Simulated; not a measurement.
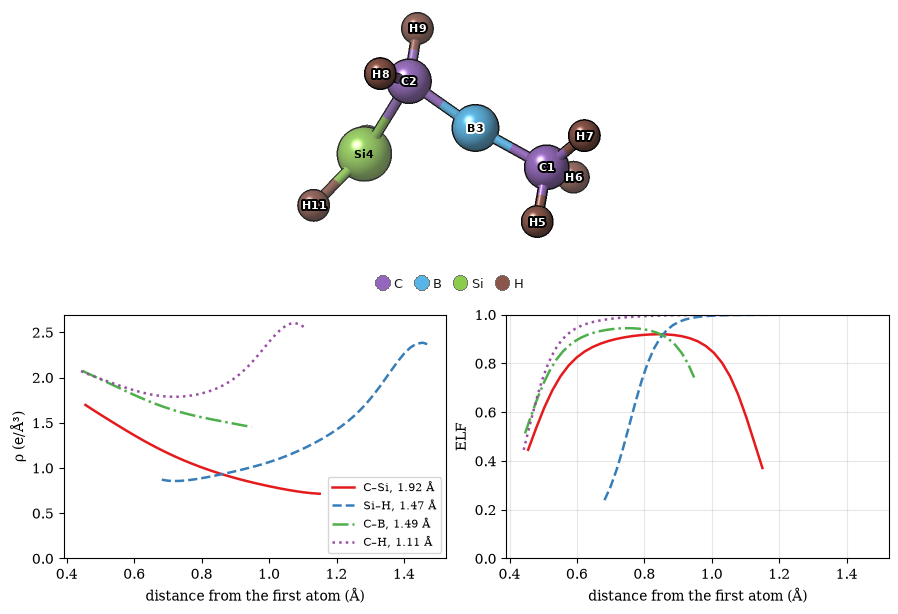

C2H7BSi (SMILES C[B]C[SiH2+]) (charge +1, doublet). Total electron density and ELF along straight lines between neighbouring atoms. The curves leave out the atomic cores. The structure is drawn too.

Geometry: B3LYP-D3(BJ)/def2-SVP.

The calculation used isolated molecule in a Gaussian basis; Kohn-Sham density functional theory, functional PBE0.

```xyz
11

C    -0.9999   -2.4539   -1.4255
C     0.5529   -0.3438   -2.8456
B    -0.1511   -1.4604   -2.1617
Si    1.9477   -1.5656   -3.3315
H    -1.2827   -3.2895   -2.0939
H    -0.4293   -2.8986   -0.5876
H    -1.9181   -1.9853   -1.0263
H     0.0144    0.0685   -3.7185
H     0.8961    0.4619   -2.1711
H     3.1542   -1.5695   -2.4847
H     1.8963   -2.1254   -4.6940
```

What can be read from the curves?

C–Si (1.92 Å): the density is about 0.83 e/Å³ at the midpoint; the ELF peaks at about 0.90 between the atoms (a shared electron pair).
Si–H (1.47 Å): the density is about 0.86 e/Å³ at the midpoint; the ELF climbs to about 1 towards the hydrogen, as it does in any bond to H.
C–B (1.49 Å): the density is about 1.6 e/Å³ at the midpoint; the ELF peaks at about 0.95 between the atoms (a covalent bond).
C–H (1.11 Å): the density is about 1.9 e/Å³ at the midpoint; the ELF climbs to about 1 towards the hydrogen (a covalent bond by its length).

The run behind this (11 atoms in its input) needed 13 s of wall time on 2 threads of Arm Neoverse V1. The command was `dft run input.yaml --threads 2 --pin off --max-ram 4350MiB --events-out events.jsonl --progress --plain --runs-dir runs`. The host was shared, and the program was a development build.
